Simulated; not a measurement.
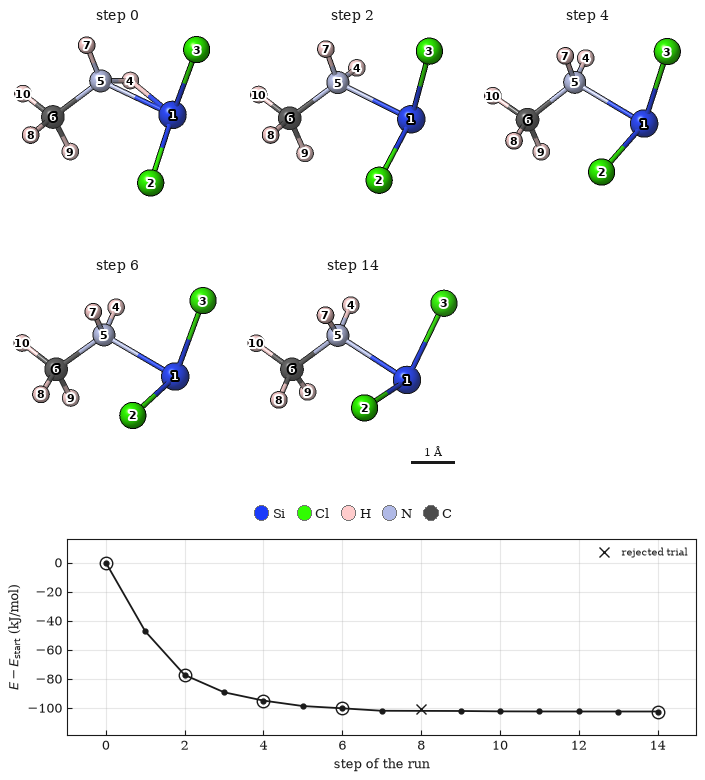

Frames of a relaxation of CH$_{5}$Cl$_{2}$NSi (started from a transition state, displaced along its imaginary mode), marked on the history of the run. The picture is a ball-and-stick view, seen at a tilt.

Theory: RKS PBE0-D4/def2-TZVP. Set-up: force threshold 0.005 eV/Å; at most 200 steps.

What happens along the run?

Answer. After 13 accepted moves (14 points after the start) the energy has fallen by 102.5 kJ/mol. Largest force component: 1.9 eV/Å at the start, 0.0037 eV/Å at the end. The line search rejected the trial step at point 8 of the run, counted from 0. The largest move after the best rigid fit is that of Cl2, 0.97 Å. Largest moves by element: Cl 0.97 Å, H 0.71 Å, Si 0.36 Å, C 0.18 Å, N 0.12 Å. Among the contacts that change: Si1–H4 1.830 → 2.509 Å, Si1–N5 1.957 → 2.019 Å, Si1–Cl2 2.089 → 2.149 Å, H4–N5 1.052 → 1.017 Å. Bond angles that change, for instance: Si1–N5–H4 67.3° → 106.8°, H4–N5–H7 124.4° → 106.9°, Cl2–Si1–N5 104.8° → 89.4°. Cost: 15 s on 8 threads of AMD EPYC 9R45 96-Core, with other jobs on the host. From step 0 to 2: H4 moves most (0.39 Å), energy −77.3 kJ/mol. From step 2 to 4: Cl2 moves most (0.38 Å), energy −17.6 kJ/mol. From step 4 to 6: Cl2 moves most (0.26 Å), energy −5.30 kJ/mol. From step 6 to 14: Cl atoms move most (0.26 Å), energy −2.20 kJ/mol.
